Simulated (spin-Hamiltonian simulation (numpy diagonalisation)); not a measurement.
# Powder EPR of a carbon triplet at 9.6 GHz

A spin Hamiltonian for a carbon centre with spin 1, solved numerically at 9.6 GHz and averaged over a powder, gives this EPR spectrum. It is a simulation with set parameters, not a fit to a sample.

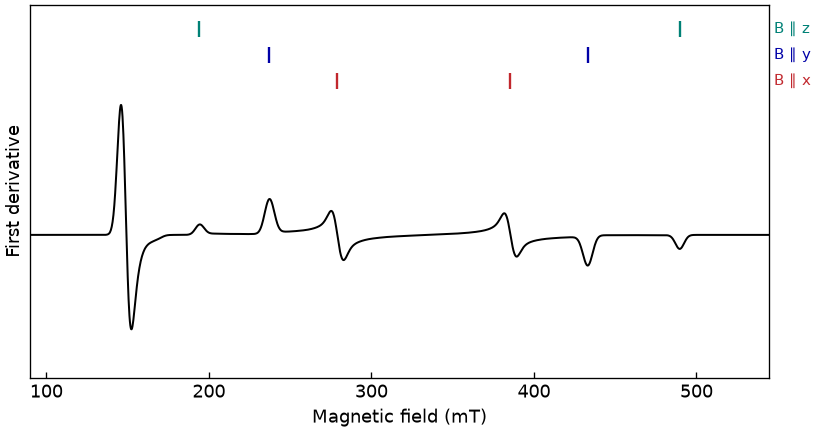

Parameters: spin S = 1; g = 2.0037; D = 4140 MHz; E = 414 MHz; A⊥(¹³C) = 113 MHz and A∥(¹³C) = 193 MHz for the 1.1 % of C atoms that are ¹³C; four neighbouring Cl atoms with an isotropic coupling of 23.9 MHz and a dipolar one of 3.10 MHz to ³⁵Cl; line width 4.1 mT from peak to peak.

The marks above the curve show where single crystallites absorb with the field along the named axis, hyperfine splitting left out. Only 1.1 % of C atoms are ¹³C, so its hyperfine splitting of 4.0 to 6.9 mT leaves no more than faint satellites. |D| is a sizeable part of the microwave quantum (4.14 GHz against 9.6 GHz), so many lines appear far from the 342 mT that g alone would give: the marked ones lie between 194 and 490 mT. Peaks without a mark come from field directions between the axes. The ³⁵Cl neighbours couple by only 0.85 mT a step, under the line width of 4.1 mT, so they broaden the lines without splitting them.
